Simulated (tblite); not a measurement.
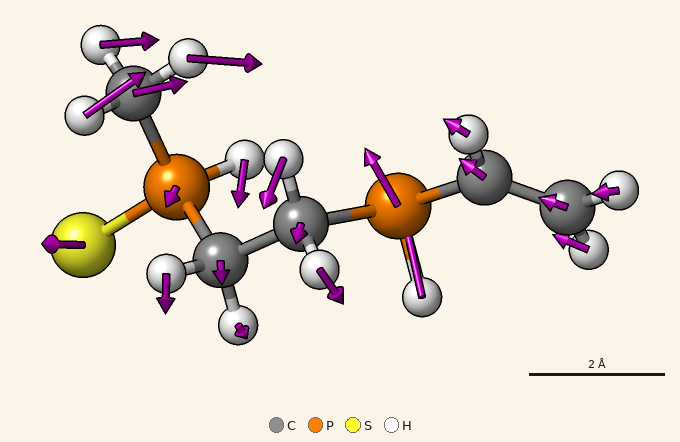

This is a relaxation of C5H12P2S. The starting structure is drawn; purple arrows show the displacements, magnified 2 times. The two geometries are superimposed by the best rigid fit.

Style: ball-and-stick. Shown at a tilt.

The calculation used GFN2-xTB geometry optimisation, gas phase (tblite 0.8.0). 

Question: Which element moves most?

Answer: Hydrogen: up to 0.72 Å, against 0.51 Å for phosphorus.

Question: What did the optimiser do to the structure, and how much energy did it gain?

Answer: After 149 geometry steps the energy has fallen by 0.326 eV. The atom that moves furthest after the best rigid fit is an H atom (0.72 Å). Largest moves by element: H 0.72 Å, P 0.51 Å, S 0.49 Å, C 0.43 Å. Among the contacts that change: P–P 3.445 → 3.291 Å, C–P 1.848 → 1.814 Å, P–S 1.959 → 1.931 Å, C–P 1.839 → 1.865 Å. Bond angles that change, for instance: C–P–H 111.2° → 102.2°, C–P–H 111.1° → 102.7°, S–P–H 107.8° → 115.3°.
